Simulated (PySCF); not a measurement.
# C4H9Cl (1-chloro-2-methylpropane) at 6 levels

Wanted: a comparison of 6 runs (HF/STO-3G, HF/def2-SVP, B3LYP/6-31G*, PBE/6-31+G*, PBE0/def2-SVP, SVWN5/def2-SVPD) of C4H9Cl (1-chloro-2-methylpropane). The job is set up through a Python script.

The results are computed with PySCF 2.14.0.

1 further run of the same task is left out (set aside as unsound or not needed).

**1. Starting point**

C4H9Cl has 14 atoms, charge 0, and is taken as a singlet. SMILES: `CC(C)CCl`. Geometry: relaxed at PBE0-D4/def2-TZVP. This is one conformer, not always the lowest.

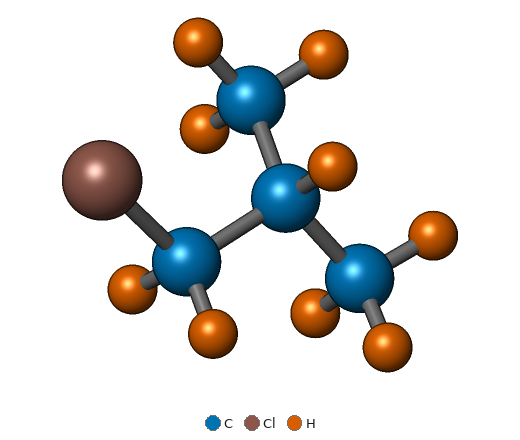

The structure, seen from a chosen angle (carbon blue, chlorine brown, hydrogen orange).

**2. Energy and gradient at HF/STO-3G (run 1)**

File start.xyz:

```xyz
14
C4H9Cl
C     -0.573270    -0.593040     1.230530
C      0.103090     0.315580     0.211180
C      1.371860    -0.317630    -0.334650
C     -0.892750     0.637200    -0.886620
Cl    -0.284190     1.857990    -2.040540
H     -0.871270    -1.541310     0.772490
H     -1.466530    -0.129320     1.656610
H      0.108850    -0.824210     2.051530
H      0.364130     1.259140     0.704150
H      2.081590    -0.517380     0.471210
H      1.147150    -1.270280    -0.825180
H      1.858800     0.331140    -1.064150
H     -1.815620     1.044250    -0.473690
H     -1.131840    -0.252120    -1.472870
```

File job.py:

```python
# 1-chloro-2-methylpropane
import pyscf.grad
from pyscf import gto, scf

molecule = gto.M(
    atom='start.xyz',
    spin=0,
    charge=0,
    verbose=4,
    basis='sto-3g',
    max_memory=1860,
)

mf = scf.RHF(molecule)
mf.conv_tol = 1e-10
mf.kernel()
if not mf.converged:
    mf = mf.newton().run(mf.mo_coeff, mf.mo_occ)

e_final = mf.e_tot
print('Final energy', e_final)
grad = mf.Gradients().kernel()
dip = mf.dip_moment()
pop, q = mf.mulliken_pop()
```

Run with:

```sh
$ OMP_NUM_THREADS=1 python job.py
```

The program printed:

```text
PySCF version 2.14.0

[... 66 lines left out ...]
converged SCF energy = -609.464706522241
Final energy -609.4647065222409
[... 11 lines left out ...]
Dipole moment(X, Y, Z, Debye): -0.58646, -1.69258,  1.74400
[... 14 lines left out ...]
pop of  2 C 2py           1.00932
pop of  2 C 2pz           1.01656
pop of  3 C 1s            1.99246
pop of  3 C 2s            1.21767
pop of  3 C 2px           1.00103
pop of  3 C 2py           0.92316
pop of  3 C 2pz           0.92618
pop of  4 Cl 1s           1.99997
pop of  4 Cl 2s           1.99893
pop of  4 Cl 3s           1.95635
pop of  4 Cl 2px          1.99858
pop of  4 Cl 2py          1.99472
pop of  4 Cl 2pz          1.99526
pop of  4 Cl 3px          1.90830
pop of  4 Cl 3py          1.65066
pop of  4 Cl 3pz          1.68654
pop of  5 H 1s            0.94199
pop of  6 H 1s            0.94049
pop of  7 H 1s            0.93601
pop of  8 H 1s            0.93388
pop of  9 H 1s            0.93886
pop of  10 H 1s           0.94381
pop of  11 H 1s           0.92791
pop of  12 H 1s           0.90861
pop of  13 H 1s           0.91031
 ** Mulliken atomic charges  **
charge of    0C =     -0.17480
charge of    1C =     -0.01683
charge of    2C =     -0.17668
charge of    3C =     -0.06050
charge of    4Cl =     -0.18931
charge of    5H =      0.05801
charge of    6H =      0.05951
charge of    7H =      0.06399
charge of    8H =      0.06612
charge of    9H =      0.06114
charge of   10H =      0.05619
charge of   11H =      0.07209
charge of   12H =      0.09139
charge of   13H =      0.08969
```

Wall time 1.9 s (1 thread of Intel Xeon 6975P-C (Granite Rapids), shared host); peak memory 0.12 GiB.

**3. Energy and forces at HF/def2-SVP (run 2)**

File input.py:

```python
import pyscf.grad
from pyscf import gto, scf

molecule = gto.Mole()
molecule.atom = '''
C     -1.083323    -1.120683     2.325365
C      0.194812     0.596360     0.399072
C      2.592440    -0.600234    -0.632397
C     -1.687053     1.204133    -1.675469
Cl    -0.537041     3.511092    -3.856062
H     -1.646462    -2.912654     1.459795
H     -2.771340    -0.244379     3.130539
H      0.205697    -1.557531     3.876830
H      0.688106     2.379430     1.330651
H      3.933635    -0.977707     0.890458
H      2.167799    -2.400481    -1.559364
H      3.512623     0.625764    -2.010952
H     -3.431025     1.973347    -0.895144
H     -2.138868    -0.476438    -2.783321
'''
molecule.unit = 'bohr'
molecule.spin = 0
molecule.basis = 'def2-svp'
molecule.max_memory = 1860
molecule.verbose = 4
molecule.build()

hf = scf.RHF(molecule)
hf.conv_tol = 1e-10
hf.kernel()
if not hf.converged:
    hf = hf.newton().run(hf.mo_coeff, hf.mo_occ)

e_final = hf.e_tot
print(f'total energy: {e_final:.8f} hartree')
grad = hf.Gradients().kernel()
hf.analyze()
```

Run with:

```sh
$ OMP_NUM_THREADS=1 python input.py
```

The program printed:

```text
PySCF version 2.14.0

[... 85 lines left out ...]
Two-electron Energy =                  457.489969690283999
[... 12 lines left out ...]
MO #9   energy= -8.00448707716458  occ= 2
[... 10 lines left out ...]
MO #20  energy= -0.52519883147056  occ= 2
[... 10 lines left out ...]
MO #31  energy= 0.254051410001015  occ= 0
[... 10 lines left out ...]
MO #42  energy= 0.613298644633924  occ= 0
[... 10 lines left out ...]
MO #53  energy= 0.905709268425912  occ= 0
[... 10 lines left out ...]
MO #64  energy= 1.0827704653106    occ= 0
[... 10 lines left out ...]
MO #75  energy= 1.56123489751212   occ= 0
[... 10 lines left out ...]
MO #86  energy= 2.06578092806202   occ= 0
[... 10 lines left out ...]
MO #97  energy= 2.34702650900424   occ= 0
[... 10 lines left out ...]
MO #108 energy= 2.92195384907728   occ= 0
[... 10 lines left out ...]
MO #119 energy= 3.44975422738331   occ= 0
[... 97 lines left out ...]
pop of  9 H 2s            0.00725
pop of  9 H 2px           0.00091
pop of  9 H 2py           0.00009
pop of  9 H 2pz           0.00080
pop of  10 H 1s           0.92138
pop of  10 H 2s           0.00682
pop of  10 H 2px          0.00005
pop of  10 H 2py          0.00133
pop of  10 H 2pz          0.00041
pop of  11 H 1s           0.90030
pop of  11 H 2s           0.00896
pop of  11 H 2px          0.00047
pop of  11 H 2py          0.00061
pop of  11 H 2pz          0.00087
pop of  12 H 1s           0.88981
pop of  12 H 2s           0.00970
pop of  12 H 2px          0.00150
pop of  12 H 2py          0.00039
pop of  12 H 2pz          0.00027
pop of  13 H 1s           0.89334
pop of  13 H 2s           0.00935
pop of  13 H 2px          0.00015
pop of  13 H 2py          0.00124
pop of  13 H 2pz          0.00076
 ** Mulliken atomic charges  **
charge of    0C =     -0.23687
charge of    1C =     -0.01122
charge of    2C =     -0.23984
charge of    3C =     -0.06287
charge of    4Cl =     -0.18088
charge of    5H =      0.07287
charge of    6H =      0.07546
charge of    7H =      0.08195
charge of    8H =      0.07194
charge of    9H =      0.07716
charge of   10H =      0.07001
charge of   11H =      0.08878
charge of   12H =      0.09834
charge of   13H =      0.09517
Dipole moment(X, Y, Z, Debye): -0.53023, -1.42404,  1.54360
```

It took 14 s on 1 thread of Intel Xeon 6975P-C (Granite Rapids), shared host; peak memory 0.31 GiB.

Runs 3 to 5 aren't shown in full; the table further down has their settings and results.

**4. Energy and forces at SVWN5/def2-SVPD (run 6)**

File calc.py:

```python
# 1-chloro-2-methylpropane
import pyscf.grad
from pyscf import gto, dft

mol = gto.M(
    atom='''
C     -1.083323    -1.120683     2.325365
C      0.194812     0.596360     0.399072
C      2.592440    -0.600234    -0.632397
C     -1.687053     1.204133    -1.675469
Cl    -0.537041     3.511092    -3.856062
H     -1.646462    -2.912654     1.459795
H     -2.771340    -0.244379     3.130539
H      0.205697    -1.557531     3.876830
H      0.688106     2.379430     1.330651
H      3.933635    -0.977707     0.890458
H      2.167799    -2.400481    -1.559364
H      3.512623     0.625764    -2.010952
H     -3.431025     1.973347    -0.895144
H     -2.138868    -0.476438    -2.783321
''',
    basis='def2-svpd',
    verbose=3,
    unit='bohr',
    spin=0,
    charge=0,
    max_memory=1860,
)

mf = dft.RKS(mol, xc='svwn')
mf.grids.level = 5
mf.conv_tol = 1e-10
mf.kernel()
if not mf.converged:
    mf = mf.newton().run(mf.mo_coeff, mf.mo_occ)

energy = mf.e_tot
print('E = %.10f Eh' % energy)
grad = mf.Gradients().kernel()
mf.analyze()
```

Run with:

```sh
$ OMP_NUM_THREADS=1 python calc.py
```

The program printed:

```text
converged SCF energy = -614.82385119288
[... 23 lines left out ...]
MO #14  energy= -0.514255350568527 occ= 2
[... 14 lines left out ...]
MO #29  energy= 0.0287460013199509 occ= 0
[... 14 lines left out ...]
MO #44  energy= 0.1591179580564    occ= 0
[... 14 lines left out ...]
MO #59  energy= 0.30905748536041   occ= 0
[... 14 lines left out ...]
MO #74  energy= 0.416213774050501  occ= 0
[... 14 lines left out ...]
MO #89  energy= 0.551707382401528  occ= 0
[... 14 lines left out ...]
MO #104 energy= 0.860715979918559  occ= 0
[... 14 lines left out ...]
MO #119 energy= 1.09025282747677   occ= 0
[... 14 lines left out ...]
MO #134 energy= 1.55122357287508   occ= 0
[... 14 lines left out ...]
MO #149 energy= 1.94449876349022   occ= 0
[... 14 lines left out ...]
MO #164 energy= 2.48528587378265   occ= 0
[... 14 lines left out ...]
MO #179 energy= 3.12897132733852   occ= 0
[... 15 lines left out ...]
Dipole moment(X, Y, Z, Debye): -0.39511, -1.38255,  1.57142
```

Wall time 54 s (1 thread of Intel Xeon 6975P-C (Granite Rapids), shared host); peak memory 1.7 GiB.

**5. The series**

```tsv
run	level	Cartesian functions	integration grid	energy (Eh)	dipole moment (D)	HOMO energy (eV)	LUMO energy (eV)	wall time
1	HF/STO-3G	no	–	-609.464707	2.50	-10.06	10.23	1.9 s
2	HF/def2-SVP	no	–	-615.960255	2.17	-11.49	4.40	14 s
3	B3LYP/6-31G* (Cartesian functions)	yes	5	-618.053403	2.17	-7.87	1.05	35 s
4	PBE/6-31+G* (spherical functions)	no	5	-617.613669	2.17	-6.89	-0.50	46 s
5	PBE0/def2-SVP	no	5	-617.446809	1.96	-8.08	1.28	46 s
6	SVWN5/def2-SVPD	no	5	-614.823851	2.13	-7.04	-0.55	54 s
```

**6. Results**

| quantity | value |
| --- | --- |
| run 6: total energy | -614.82385 Eh |
| run 6: dipole moment | 2.13 D |
| run 6: HOMO energy | -7.04 eV |
| run 6: LUMO energy | -0.55 eV |
| run 6: HOMO–LUMO gap | 6.49 eV |
| run 6: largest force on an atom | 0.802 eV/Å |

The dipole moment (its size) runs from 1.96 D (PBE0/def2-SVP) to 2.50 D (HF/STO-3G). The two ends differ in method and basis. The HOMO–LUMO gap runs from 6.39 eV (PBE/6-31+G*) to 20.29 eV (HF/STO-3G). Totals of different functionals can't be ranked against each other. In run 1 the basis is minimal, so the values are rough. All runs together took 3.3 min, the longest 54 s.
